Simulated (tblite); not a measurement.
## AlLiF₃ (charge +1): frequency calculation

The run: frequency calculation of AlLiF₃, charge +1. Method and program: GFN2-xTB harmonic vibrations, gas phase (tblite 0.8.0).

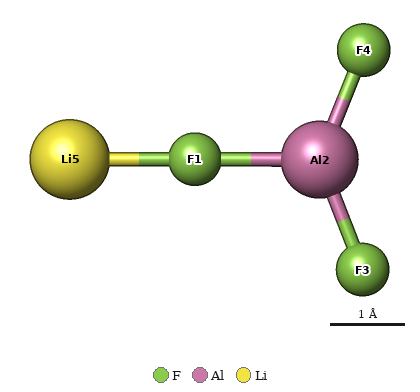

Fig. 1: The input geometry (ball-and-stick view, seen at a tilt; atoms are numbered from 1 in the order of the input). Sticks mark near contacts.

## Key numbers

| quantity | value |
| --- | --- |
| outcome | converged |
| total energy | −418.6077 eV |
| zero-point energy | 5.2000 kcal/mol |
| hardware | 1 CPU thread, shared host |
| peak memory | 0.31 GiB |

## Input
```
{"job": {"kind": "ir", "xc": "GFN2-xTB", "basis": "xTB"}, "charge": 1, "multiplicity": 1}
F     -0.803621    -1.410350    -0.128557
Al     0.045308     0.067475    -0.035405
F      1.643000    -0.168105     0.009020
F     -0.959108     1.332617    -0.015723
Li    -1.647346    -2.897109    -0.224091
```

The first line tells a small driver script what to run in tblite; the rest is the geometry in Å.

Run as:
```bash
OMP_NUM_THREADS=1 python <driver script> task.json out
```

## The program's output
```
mode    cm-1     km/mol
  1      35.7     49.02
  2     107.1     52.13
  3     186.1     84.33
  4     209.9     71.89
  5     291.8    126.22
  6     430.3     20.70
  7     629.3    124.35
  8     764.6    161.50
  9     982.4    135.16
ZPE 21.755  H(298)-E 41.384  G(298)-E -56.858 kJ/mol  S 329.50 J/(mol K)
```

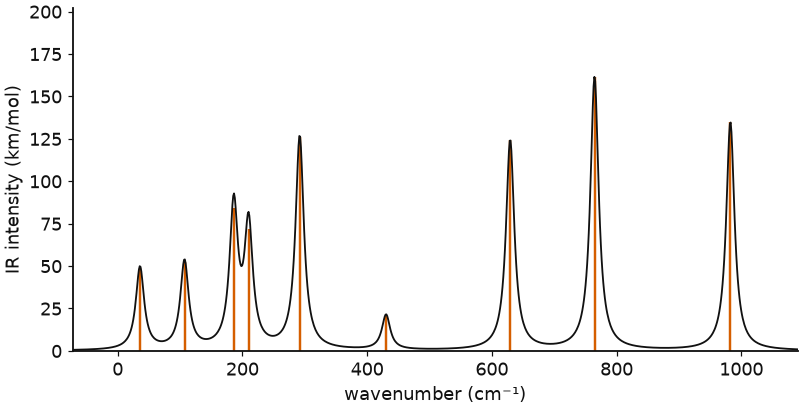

Fig. 2: Harmonic infrared spectrum, unscaled: sticks (degenerate modes added up, dark ones marked on the axis) with a Lorentzian envelope of 16 cm⁻¹ full width, scaled to the tallest stick. 9 modes from 36 to 982 cm⁻¹, none imaginary. The strongest line is at 765 cm⁻¹ (162 km/mol). All modes, in cm⁻¹ (km/mol): 36 (49), 107 (52), 186 (84), 210 (72), 292 (126), 430 (21), 629 (124), 765 (162), 982 (135).

Timing: the GFN2-xTB harmonic vibrations run behind this (5 atoms in its input) took 0.08 s (wall time) on one thread of Arm Neoverse V2. The machine was shared with other jobs.
